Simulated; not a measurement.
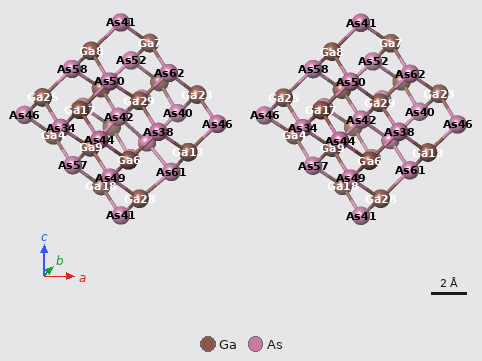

Two geometries of a defect cell of composition Ga₃₁As₃₃ (cell charge −2), drawn at one scale. One is the start of a relaxation, the other its converged end. A ball-and-stick model of the atoms within 5.8 Å of the atom that moves most (axes of the cell of the calculation (origin shifted)), seen slightly off an axis.

These are results of DFT, PBEsol, PAW, plane waves, not measurements. (plane-wave cutoff 420 eV; k-point mesh 1 × 1 × 1; mesh shifted by (0.25, 0.25, 0.25); collinear spin; atoms relaxed in a fixed cell; force threshold 0.03 eV/Å; at most 80 steps)

**Which one is relaxed?**

The left one is the relaxed one. The energy falls by 0.741 eV per cell of the calculation in 4 geometry steps. The largest force component goes from 1.1 to 0.015 eV/Å. The atom that moves furthest is an As atom (0.22 Å along [−1 −1 2]). Largest moves by element: As 0.22 Å, Ga 0.13 Å. The cell stays as it was. Some distances before and after: As–As 2.431 → 2.587 Å, As–As 2.458 → 2.588 Å, As–As 2.451 → 2.549 Å, As–Ga 2.540 → 2.454 Å. Among the angles between lasting bonds that change: Ga–As–As 109.2° → 98.9°, As–Ga–As 111.5° → 104.6°, As–As–As 108.7° → 102.8°. The program noted that the starting moments weren't kept.

Limits of the set-up: the cell is charged, on a uniform background, and energies carry no finite-size correction.

Timing: the PBEsol relaxation behind this (64 atoms in its input) took 6.2 s of wall time on one NVIDIA GB200 GPU, with 8 threads of Arm Neoverse V2. Launch command: `dft run in.yaml --threads 8 --pin off --max-ram 118750MiB --runs-dir r --events-out ev --progress --plain --backend cuda --devices 0, --max-vram 170GiB`. The host was shared, and the program was a development build.
